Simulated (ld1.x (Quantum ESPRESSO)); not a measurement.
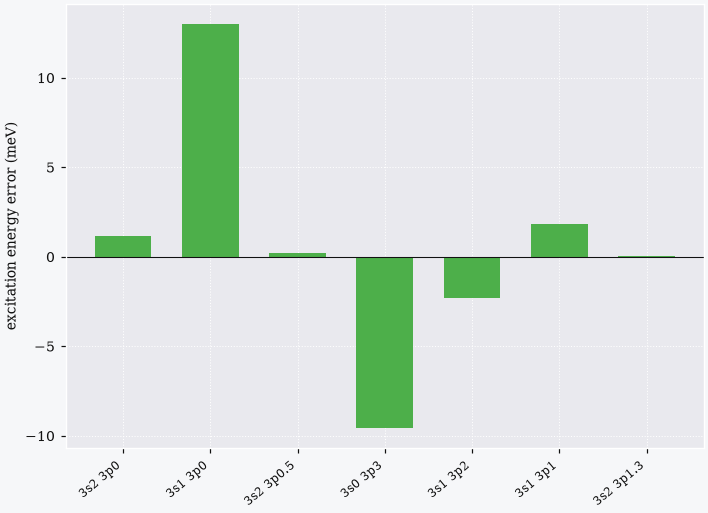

Figure 1. Errors, all-electron minus pseudo, of the energies of valence configurations relative to the unpolarised reference 3s2 3p1.

- Worst configuration: 3s1 3p0 (charge +2): the error is +13 meV on an all-electron energy of +25.06 eV relative to the reference, or 0.052 %.
- Configurations within 10 meV and within 50 meV: 6 and 7 of 7.
- Errors in meV: 3s2 3p0: +1.2; 3s1 3p0: +13; 3s2 3p0.5: +0.2; 3s0 3p3: -9.6; 3s1 3p2: -2.3; 3s1 3p1: +1.8; 3s2 3p1.3: +0.1.

## Pseudopotential generation for Al

Aluminium (Al, Z = 13), core [Ne], reference valence 3s2 3p1, valence charge 3. Computed at this level: TM semilocal potential, PW91, non-relativistic, made with ld1.x (Quantum ESPRESSO) 7.5.

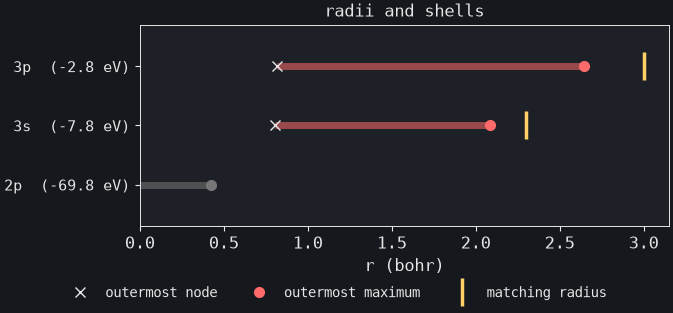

Figure 2. Outer shells of the all-electron reference atom: each bar runs from the outermost node (or the nucleus) to the outermost maximum of u(r); the tick is the radius chosen for the pseudo-wave. Shells without a tick have no pseudo-wave of their own. Levels, nodes and maxima are from ld1.x, non-relativistic.

- Radii against the shells: 3s: 2.30 bohr, outside the maximum; 3p: 3.00 bohr, outside the maximum.

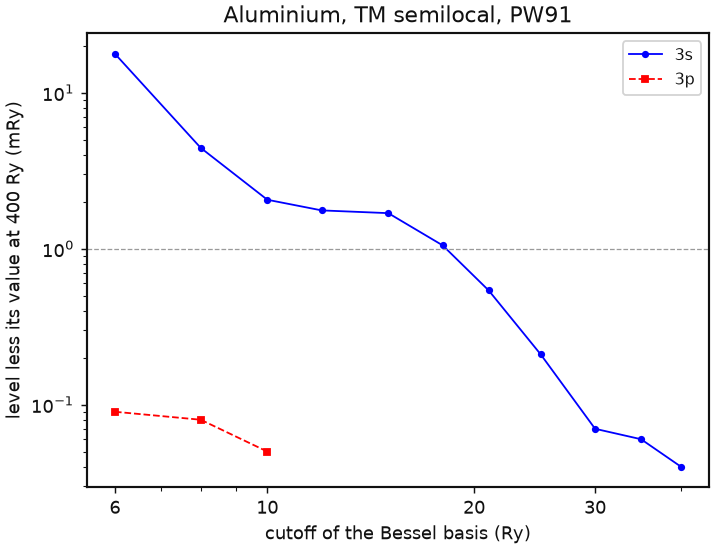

Figure 3. The pseudo-atom Hamiltonian at the reference potential is diagonalised in spherical Bessel functions (20 bohr box) up to the cutoff. Curves: distance of each valence level from its value at 400 Ry.

- Cutoffs for 10 and 1 mRy in the occupation-weighted sum of levels: 8 Ry and 25 Ry, on the ladder of cutoffs that was run.
- Cutoffs from which each level stays within 1 mRy: 3s: 21 Ry; 3p: 6 Ry or less.
- Hardest occupied shell: 3s: its level needs 21 Ry to come within 1 mRy, against 6 Ry or less for 3p.

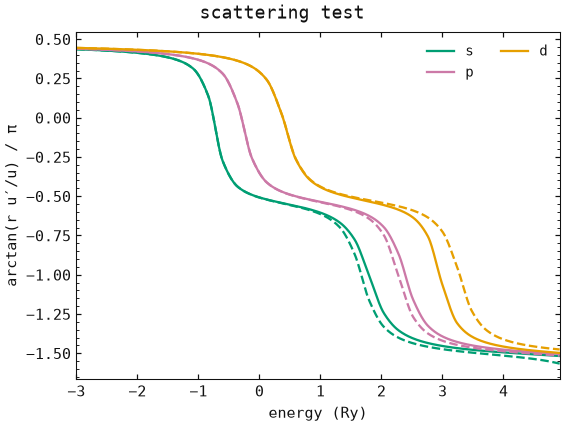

Figure 4. Unwrapped phase arctan(r u′/u) in units of π against energy, all-electron (solid) and pseudo (dashed); the pseudo phase is matched to the all-electron one at the reference energy. Here u = r R(r).

- Poles, where the radial function vanishes at the test radius: s: all-electron at -0.1 and 4.2 Ry, pseudo at -0.1 and 3.6 Ry; p: all-electron at 0.6 and 4.7 Ry, pseudo at 0.6 and 4.4 Ry; d: all-electron at 1.4 Ry, pseudo at 1.5 Ry.
- Range over which the phases agree within 0.05 rad: s: up to about 1.1 Ry; p: up to about 1.7 Ry; d: up to about 2.1 Ry.

These pictures come from the run below.

**Input file**
```
 &input
   title='Al', zed=13., rel=0, dft='PW91', iswitch=3,
   config='[Ne] 3s2 3p1 3d-2',
   nld=3, rlderiv=3.25, eminld=-3.0, emaxld=5.0, deld=0.02
 /
 &inputp
   pseudotype=1, tm=.true., lloc=2,
   nlcc=.true., new_core_ps=.true., rcore=2.05,
   file_pseudopw='Al.pp', file_wfcaegen='ae.wfc', file_wfcncgen='nc.wfc'
 /
3
3S  1  0   2.00   0.00  2.30  2.30  0.0
3P  2  1   1.00   0.00  3.00  3.00  0.0
3D  3  2  -2.00   0.05  3.00  3.00  0.0
 &test
   configts(1)='3s2 3p1'
 /
```

**Input of the test run**
```
 &input
   title='Al', zed=13., rel=0, dft='PW91', iswitch=2,
   config='[Ne] 3s2 3p1 3d-2'
 /
 &test
   file_pseudo='Al.pp', nconf=8,
   configts(1)='3s2 3p1',
   configts(2)='3s2 3p0',
   configts(3)='3s1 3p0',
   configts(4)='3s2 3p0.5',
   configts(5)='3s0 3p3',
   configts(6)='3s1 3p2',
   configts(7)='3s1 3p1',
   configts(8)='3s2 3p1.3'
 /
```

Run as:
```bash
ld1.x < Al.in > Al.out
```

**Output**
```
     Program LD1 v.7.5
     --------------------------- All-electron run ----------------------------

     Al

     atomic number is 13.00
     dft =PW91   lsd =0 sic =0 latt =0  beta=0.20 tr2=1.0E-14
     Exchange-correlation= PW91
                           (   1   4   2   2   0   0   0)
     mesh =1135 r(mesh) = 100.48924 a.u. xmin = -7.00 dx = 0.01250
     1 Ry =  13.60569312 eV

     n l     nl                  e(Ry)          e(Ha)          e(eV)
     1 0     1S 1( 2.00)      -110.8665       -55.4332     -1508.4150
     2 0     2S 1( 2.00)        -7.9215        -3.9607      -107.7772
     2 1     2P 1( 6.00)        -5.1328        -2.5664       -69.8357
     3 0     3S 1( 2.00)        -0.5712        -0.2856        -7.7718
     3 1     3P 1( 1.00)        -0.2022        -0.1011        -2.7509

     final scf error:  7.3E-15 reached in  33 iterations

     Etot =    -484.686995 Ry,    -242.343498 Ha,   -6594.502515 eV

     Ekin =     483.875793 Ry,     241.937897 Ha,    6583.465555 eV
     Encl =   -1157.246751 Ry,    -578.623375 Ha,  -15745.144161 eV
     Eh   =     225.710560 Ry,     112.855280 Ha,    3070.948616 eV
     Exc  =     -37.026598 Ry,     -18.513299 Ha,    -503.772525 eV

     normalization and overlap integrals

     s(1S/1S) =  1.000000  <r> =   0.1205  <r2> =    0.0196  r(max) =   0.0789
     s(2S/2S) =  1.000000  <r> =   0.6280  <r2> =    0.4729  r(max) =   0.4954
     s(2P/2P) =  1.000000  <r> =   0.6036  <r2> =    0.4633  r(max) =   0.4264
     s(3S/3S) =  1.000000  <r> =   2.5432  <r2> =    7.5554  r(max) =   2.0856
     s(3P/3P) =  1.000000  <r> =   3.4517  <r2> =   14.4309  r(max) =   2.6447

     ------------------------ End of All-electron run ------------------------

     --------------------- Generating NC pseudopotential ---------------------

      Generating local pot.: lloc=2, matching radius rcloc =   3.0000

      Computing core charge for nlcc:

       r > 2.06 : true rho core
      Core charge pseudized with two Bessel functions
      Integrated core pseudo-charge :   0.56

      Wfc   3S  rcut= 2.305  Using Troullier-Martins method

      Wfc   3P  rcut= 3.035  Using Troullier-Martins method

     ------------------- End of pseudopotential generation -------------------

     --------------------------- All-electron run ----------------------------

     Al

     atomic number is 13.00
     dft =PW91   lsd =0 sic =0 latt =0  beta=0.20 tr2=1.0E-14
     Exchange-correlation= PW91
                           (   1   4   2   2   0   0   0)
     mesh =1135 r(mesh) = 100.48924 a.u. xmin = -7.00 dx = 0.01250
     1 Ry =  13.60569312 eV

     n l     nl                  e(Ry)          e(Ha)          e(eV)
     1 0     1S 1( 2.00)      -110.8665       -55.4332     -1508.4150
     2 0     2S 1( 2.00)        -7.9215        -3.9607      -107.7772
     2 1     2P 1( 6.00)        -5.1328        -2.5664       -69.8357
     3 0     3S 1( 2.00)        -0.5712        -0.2856        -7.7718
     3 1     3P 1( 1.00)        -0.2022        -0.1011        -2.7509

     final scf error:  7.3E-15 reached in  33 iterations

     Etot =    -484.686995 Ry,    -242.343498 Ha,   -6594.502515 eV

     Ekin =     483.875793 Ry,     241.937897 Ha,    6583.465555 eV
     Encl =   -1157.246751 Ry,    -578.623375 Ha,  -15745.144161 eV
     Eh   =     225.710560 Ry,     112.855280 Ha,    3070.948616 eV
     Exc  =     -37.026598 Ry,     -18.513299 Ha,    -503.772525 eV

     normalization and overlap integrals

     s(1S/1S) =  1.000000  <r> =   0.1205  <r2> =    0.0196  r(max) =   0.0789
     s(2S/2S) =  1.000000  <r> =   0.6280  <r2> =    0.4729  r(max) =   0.4954
     s(2P/2P) =  1.000000  <r> =   0.6036  <r2> =    0.4633  r(max) =   0.4264
     s(3S/3S) =  1.000000  <r> =   2.5432  <r2> =    7.5554  r(max) =   2.0856
     s(3P/3P) =  1.000000  <r> =   3.4517  <r2> =   14.4309  r(max) =   2.6447

     ------------------------ End of All-electron run ------------------------

     Computing logarithmic derivative in   3.25054
     Computing logarithmic derivative in   3.25054
     Computing the partial wave expansion
     R is outside the sphere for l=    0 j= 0.00
     R is outside the sphere for l=    1 j= 0.00
       no projector for channel:   2

     ---------------------- Testing the pseudopotential ----------------------

     Al

     atomic number is 13.00   valence charge is  3.00
     dft =PW91   lsd =0 sic =0 latt =0  beta=0.20 tr2=1.0E-14
     mesh =1135 r(mesh) = 100.48924 xmin = -7.00 dx = 0.01250

     n l     nl             e AE (Ry)        e PS (Ry)    De AE-PS (Ry)
     1 0     3S   1( 2.00)       -0.57122       -0.57122        0.00000
     2 1     3P   1( 1.00)       -0.20219       -0.20219       -0.00000

     eps = 9.5E-15  iter =  5

     Etot =    -484.686995 Ry,    -242.343498 Ha,   -6594.502515 eV
     Etotps =    -4.244039 Ry,      -2.122019 Ha,     -57.743089 eV

     Ekin =       1.217195 Ry,       0.608598 Ha,      16.560785 eV
     Encl =      -7.692446 Ry,      -3.846223 Ha,    -104.661062 eV
     Ehrt =       2.883520 Ry,       1.441760 Ha,      39.232293 eV
     Ecxc =      -1.632814 Ry,      -0.816407 Ha,     -22.215562 eV
     (Ecc =      -0.330365 Ry,      -0.165182 Ha,      -4.494840 eV)
     Epseu=       0.980505 Ry,       0.490253 Ha,      13.340456 eV

     ---------------------- End of pseudopotential test ----------------------
```

**Output of the test run (extracts)**
```
     ---------------------- Testing the pseudopotential ----------------------

     Al

     atomic number is 13.00   valence charge is  3.00
     dft =PW91   lsd =0 sic =0 latt =0  beta=0.20 tr2=1.0E-14
     mesh =1135 r(mesh) = 100.48924 xmin = -7.00 dx = 0.01250

     n l     nl             e AE (Ry)        e PS (Ry)    De AE-PS (Ry)
     1 0     3S   1( 2.00)       -0.57122       -0.57122        0.00000
     2 1     3P   1( 1.00)       -0.20219       -0.20219        0.00000

     eps = 9.5E-15  iter = 20

     Etot =    -484.686995 Ry,    -242.343498 Ha,   -6594.502515 eV
     Etotps =    -4.244039 Ry,      -2.122019 Ha,     -57.743091 eV

     Ekin =       1.217195 Ry,       0.608598 Ha,      16.560784 eV
     Encl =      -7.692446 Ry,      -3.846223 Ha,    -104.661062 eV
     Ehrt =       2.883520 Ry,       1.441760 Ha,      39.232294 eV
     Ecxc =      -1.632814 Ry,      -0.816407 Ha,     -22.215562 eV
     (Ecc =      -0.330365 Ry,      -0.165182 Ha,      -4.494840 eV)
     Epseu=       0.980505 Ry,       0.490253 Ha,      13.340456 eV

     ---------------------- End of pseudopotential test ----------------------

     ---------------------- Testing the pseudopotential ----------------------

     Al

     atomic number is 13.00   valence charge is  3.00
     dft =PW91   lsd =0 sic =0 latt =0  beta=0.20 tr2=1.0E-14
     mesh =1135 r(mesh) = 100.48924 xmin = -7.00 dx = 0.01250

     n l     nl             e AE (Ry)        e PS (Ry)    De AE-PS (Ry)
     1 0     3S   1( 2.00)       -1.09052       -1.09005       -0.00046
     2 1     3P   1( 0.00)       -0.67023       -0.67004       -0.00020

     eps = 8.8E-15  iter = 23

     Etot =    -484.259767 Ry,    -242.129883 Ha,   -6588.689776 eV
     Etotps =    -3.816895 Ry,      -1.908448 Ha,     -51.931506 eV
     dEtot_ae =       0.427228 Ry
     dEtot_ps =       0.427144 Ry,   Delta E=       0.000085 Ry

     Ekin =       0.817214 Ry,       0.408607 Ha,      11.118765 eV
     Encl =      -5.868315 Ry,      -2.934157 Ha,     -79.842491 eV
     Ehrt =       1.513454 Ry,       0.756727 Ha,      20.591589 eV
     Ecxc =      -1.267882 Ry,      -0.633941 Ha,     -17.250418 eV
     (Ecc =      -0.330365 Ry,      -0.165182 Ha,      -4.494840 eV)
     Epseu=       0.988634 Ry,       0.494317 Ha,      13.451049 eV

     ---------------------- End of pseudopotential test ----------------------

     ---------------------- Testing the pseudopotential ----------------------

     Al

     atomic number is 13.00   valence charge is  3.00
     dft =PW91   lsd =0 sic =0 latt =0  beta=0.20 tr2=1.0E-14
     mesh =1135 r(mesh) = 100.48924 xmin = -7.00 dx = 0.01250

     n l     nl             e AE (Ry)        e PS (Ry)    De AE-PS (Ry)
     1 0     3S   1( 1.00)       -1.74502       -1.74306       -0.00196
     2 1     3P   1( 0.00)       -1.26860       -1.26708       -0.00152

     eps = 4.7E-15  iter = 10

     Etot =    -482.845373 Ry,    -241.422686 Ha,   -6569.445964 eV
     Etotps =    -2.403372 Ry,      -1.201686 Ha,     -32.699539 eV
     dEtot_ae =       1.841622 Ry
     dEtot_ps =       1.840667 Ry,   Delta E=       0.000955 Ry

     Ekin =       0.473357 Ry,       0.236678 Ha,       6.440346 eV
     Encl =      -3.133125 Ry,      -1.566562 Ha,     -42.628335 eV
     Ehrt =       0.407075 Ry,       0.203538 Ha,       5.538542 eV
     Ecxc =      -0.773273 Ry,      -0.386636 Ha,     -10.520912 eV
     (Ecc =      -0.330365 Ry,      -0.165182 Ha,      -4.494840 eV)
     Epseu=       0.622594 Ry,       0.311297 Ha,       8.470820 eV

     ---------------------- End of pseudopotential test ----------------------

     ---------------------- Testing the pseudopotential ----------------------

     Al

     atomic number is 13.00   valence charge is  3.00
     dft =PW91   lsd =0 sic =0 latt =0  beta=0.20 tr2=1.0E-14
     mesh =1135 r(mesh) = 100.48924 xmin = -7.00 dx = 0.01250

     n l     nl             e AE (Ry)        e PS (Ry)    De AE-PS (Ry)
     1 0     3S   1( 2.00)       -0.81708       -0.81688       -0.00020
     2 1     3P   1( 0.50)       -0.42276       -0.42269       -0.00008

     eps = 8.4E-15  iter = 15

     Etot =    -484.532059 Ry,    -242.266029 Ha,   -6592.394499 eV
     Etotps =    -4.089119 Ry,      -2.044560 Ha,     -55.635301 eV
     dEtot_ae =       0.154936 Ry
     dEtot_ps =       0.154920 Ry,   Delta E=       0.000017 Ry

     Ekin =       1.056136 Ry,       0.528068 Ha,      14.369464 eV
     Encl =      -6.852301 Ry,      -3.426151 Ha,     -93.230310 eV
     Ehrt =       2.177166 Ry,       1.088583 Ha,      29.621846 eV
     Ecxc =      -1.461490 Ry,      -0.730745 Ha,     -19.884583 eV
     (Ecc =      -0.330365 Ry,      -0.165182 Ha,      -4.494840 eV)
     Epseu=       0.991371 Ry,       0.495685 Ha,      13.488283 eV

     ---------------------- End of pseudopotential test ----------------------

     ---------------------- Testing the pseudopotential ----------------------

     Al

     atomic number is 13.00   valence charge is  3.00
     dft =PW91   lsd =0 sic =0 latt =0  beta=0.20 tr2=1.0E-14
     mesh =1135 r(mesh) = 100.48924 xmin = -7.00 dx = 0.01250

     n l     nl             e AE (Ry)        e PS (Ry)    De AE-PS (Ry)
     1 0     3S   1( 0.00)       -0.68172       -0.68215        0.00043
     2 1     3P   1( 3.00)       -0.28792       -0.28764       -0.00028

     eps = 7.7E-16  iter = 11

     Etot =    -483.922553 Ry,    -241.961277 Ha,   -6584.101752 eV
     Etotps =    -3.478893 Ry,      -1.739446 Ha,     -47.332750 eV
     dEtot_ae =       0.764442 Ry
     dEtot_ps =       0.765146 Ry,   Delta E=      -0.000704 Ry

     Ekin =       1.764759 Ry,       0.882380 Ha,      24.010772 eV
     Encl =      -6.856403 Ry,      -3.428202 Ha,     -93.286120 eV
     Ehrt =       2.576370 Ry,       1.288185 Ha,      35.053305 eV
     Ecxc =      -1.485464 Ry,      -0.742732 Ha,     -20.210774 eV
     (Ecc =      -0.330365 Ry,      -0.165182 Ha,      -4.494840 eV)
     Epseu=       0.521845 Ry,       0.260923 Ha,       7.100067 eV

     ---------------------- End of pseudopotential test ----------------------

     ---------------------- Testing the pseudopotential ----------------------

     Al

     atomic number is 13.00   valence charge is  3.00
     dft =PW91   lsd =0 sic =0 latt =0  beta=0.20 tr2=1.0E-14
     mesh =1135 r(mesh) = 100.48924 xmin = -7.00 dx = 0.01250

     n l     nl             e AE (Ry)        e PS (Ry)    De AE-PS (Ry)
     1 0     3S   1( 1.00)       -0.63062       -0.63081        0.00018
     2 1     3P   1( 2.00)       -0.24802       -0.24785       -0.00016

     eps = 4.6E-15  iter = 11

     Etot =    -484.310899 Ry,    -242.155450 Ha,   -6589.385474 eV
     Etotps =    -3.867774 Ry,      -1.933887 Ha,     -52.623753 eV
     dEtot_ae =       0.376096 Ry
     dEtot_ps =       0.376264 Ry,   Delta E=      -0.000169 Ry

     Ekin =       1.471980 Ry,       0.735990 Ha,      20.027310 eV
     Encl =      -7.262406 Ry,      -3.631203 Ha,     -98.810073 eV
     Ehrt =       2.710699 Ry,       1.355350 Ha,      36.880941 eV
     Ecxc =      -1.550847 Ry,      -0.775424 Ha,     -21.100352 eV
     (Ecc =      -0.330365 Ry,      -0.165182 Ha,      -4.494840 eV)
     Epseu=       0.762800 Ry,       0.381400 Ha,      10.378421 eV

     ---------------------- End of pseudopotential test ----------------------

     ---------------------- Testing the pseudopotential ----------------------

     Al

     atomic number is 13.00   valence charge is  3.00
     dft =PW91   lsd =0 sic =0 latt =0  beta=0.20 tr2=1.0E-14
     mesh =1135 r(mesh) = 100.48924 xmin = -7.00 dx = 0.01250

     n l     nl             e AE (Ry)        e PS (Ry)    De AE-PS (Ry)
     1 0     3S   1( 1.00)       -1.14814       -1.14784       -0.00030
     2 1     3P   1( 1.00)       -0.71991       -0.71944       -0.00047

     eps = 4.7E-15  iter = 14

     Etot =    -483.835343 Ry,    -241.917671 Ha,   -6582.915194 eV
     Etotps =    -3.392520 Ry,      -1.696260 Ha,     -46.157583 eV
     dEtot_ae =       0.851652 Ry
     dEtot_ps =       0.851519 Ry,   Delta E=       0.000133 Ry

     Ekin =       1.119472 Ry,       0.559736 Ha,      15.231196 eV
     Encl =      -5.449990 Ry,      -2.724995 Ha,     -74.150892 eV
     Ehrt =       1.387534 Ry,       0.693767 Ha,      18.878364 eV
     Ecxc =      -1.185281 Ry,      -0.592641 Ha,     -16.126571 eV
     (Ecc =      -0.330365 Ry,      -0.165182 Ha,      -4.494840 eV)
     Epseu=       0.735745 Ry,       0.367872 Ha,      10.010320 eV

     ---------------------- End of pseudopotential test ----------------------

     ---------------------- Testing the pseudopotential ----------------------

     Al

     atomic number is 13.00   valence charge is  3.00
     dft =PW91   lsd =0 sic =0 latt =0  beta=0.20 tr2=1.0E-14
     mesh =1135 r(mesh) = 100.48924 xmin = -7.00 dx = 0.01250

     n l     nl             e AE (Ry)        e PS (Ry)    De AE-PS (Ry)
     1 0     3S   1( 2.00)       -0.44183       -0.44190        0.00007
     2 1     3P   1( 1.30)       -0.08713       -0.08715        0.00002

     eps = 9.7E-15  iter = 11

     Etot =    -484.730004 Ry,    -242.365002 Ha,   -6595.087679 eV
     Etotps =    -4.287052 Ry,      -2.143526 Ha,     -58.328312 eV
     dEtot_ae =      -0.043009 Ry
     dEtot_ps =      -0.043013 Ry,   Delta E=       0.000004 Ry

     Ekin =       1.275860 Ry,       0.637930 Ha,      17.358961 eV
     Encl =      -8.114382 Ry,      -4.057191 Ha,    -110.401797 eV
     Ehrt =       3.300090 Ry,       1.650045 Ha,      44.900006 eV
     Ecxc =      -1.719151 Ry,      -0.859575 Ha,     -23.390238 eV
     (Ecc =      -0.330365 Ry,      -0.165182 Ha,      -4.494840 eV)
     Epseu=       0.970532 Ry,       0.485266 Ha,      13.204756 eV

     ---------------------- End of pseudopotential test ----------------------
```

**Key numbers**

- outcome: generated
- cutoffs needed: 8 Ry and 25 Ry (the cutoffs, on a coarse ladder, from which the occupation-weighted sum of valence levels, in a spherical-Bessel basis at the reference potential, stays within 10 and 1 mRy of its value at 400 Ry); ghost states and empty shells don't enter this sum
- ghost test: no ghost state below the valence levels in the s, p, d channels (spherical-Bessel basis up to 400 Ry, 20 bohr box)
- largest excitation error: +13 meV (all-electron minus pseudo) for 3s1 3p0, out of 7 test configurations
- range over which the phases arctan(r u′/u) at the test radius agree within 0.05 rad (a looser test near the poles than one of phase shifts): s: up to about 1.1 Ry; p: up to about 1.7 Ry; d: up to about 2.1 Ry
- hardware: 1 CPU thread, shared host
- wall time: 1.8 s
